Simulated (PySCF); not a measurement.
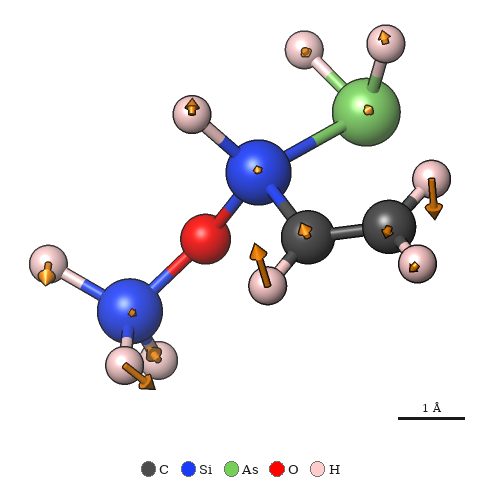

This is a relaxation of C₂H₉AsOSi₂. The starting structure is drawn; orange arrows show the displacements, at their true length. The two geometries are superimposed by the best rigid fit.

The picture is a ball-and-stick view, seen from a free direction.

The start comes from GFN2-xTB.

Level of theory: PySCF 2.14.0, density-fitted response routines, PBE0-D3(BJ)/def2-SVP geometry optimisation, gas phase. 

Atoms of which element are displaced furthest, and by how much?

Hydrogen: up to 0.82 Å, against 0.30 Å for carbon.

Describe the change and its energy.

The largest move after the best rigid fit is that of an H atom, 0.82 Å. By element the largest moves are H 0.82 Å, C 0.30 Å, As 0.18 Å, Si 0.13 Å, O 0.08 Å. Among the contacts that change: As–Si 2.316 → 2.365 Å, O–Si 1.618 → 1.652 Å, H–Si 1.460 → 1.490 Å, O–Si 1.634 → 1.660 Å. Among the angles between lasting bonds that change: As–Si–H 118.8° → 112.8°, O–Si–H 103.6° → 108.6°, H–Si–H 113.3° → 109.3°. Among other motions, groups turn about C–Si by about 30°. Over 10 geometry steps the energy falls by 21.7 kJ/mol. The largest force component goes from 0.87 to 0.019 eV/Å. The run took roughly 2.8 core-minutes on a shared host.
